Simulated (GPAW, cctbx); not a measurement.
# HfRh₃: does the functional change the density? PBE, LDA and SCAN

HfRh₃ in the cubic space group Pm3̄m, a = 3.952 Å. The same cell was run with PBE, LDA and SCAN in GPAW, and the bars show how far three structure factors of the conventional cell lie from those by PBE. The cell and the atoms were relaxed with PBE first. Core electrons are frozen as in free atoms, for SCAN as in those by PBE.

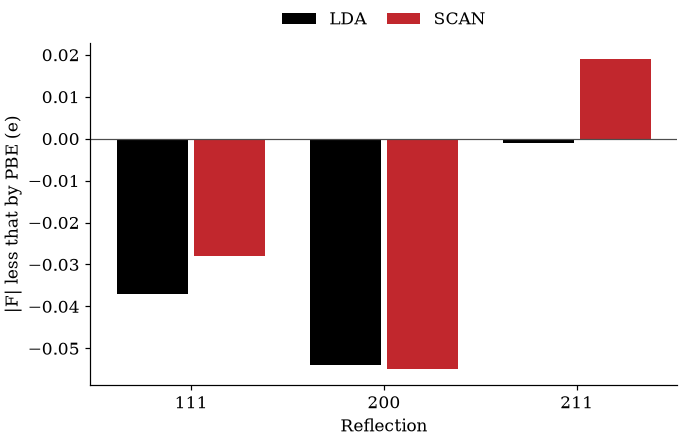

| functional | F(111) (e) | F(200) (e) | F(211) (e) |
| --- | --- | --- | --- |
| PBE | 163.663 | 155.782 | 23.286 |
| LDA | 163.626 | 155.728 | 23.285 |
| SCAN | 163.635 | 155.727 | 23.305 |

The largest difference is −0.055 e, by SCAN on 200. For comparison, bonding itself changes |F| of 200 by −0.542 e with PBE, so the choice of functional is a small correction to it. The run says nothing on whether this crystal structure is the stable one.

Unless a measurement is named, the values are calculated.

Wall times of the underlying runs (HfRh3), on shared hosts:

| program | run | level | atoms | k-mesh | cutoff | hardware | runs | wall time |
| --- | --- | --- | --- | --- | --- | --- | --- | --- |
| GPAW | SCF and density | PBE | 4 | 6×6×6 | 450 eV | 4 MPI ranks of Arm Neoverse N1 | 1 | 19 s |
| cctbx | structure factors | – | – | – | – | 1 thread of Arm Neoverse N1 | 2 | 0.42 to 0.44 s each |
| GPAW | SCF and density | LDA | 4 | 6×6×6 | 450 eV | 4 MPI ranks of Arm Neoverse N1 | 1 | 18 s |
| GPAW | SCF and density | SCAN | 4 | 6×6×6 | 450 eV | 4 MPI ranks of Arm Neoverse N1 | 1 | 34 s |

Each time is that of one step. Some steps read the files of earlier runs, which need not all be listed here.
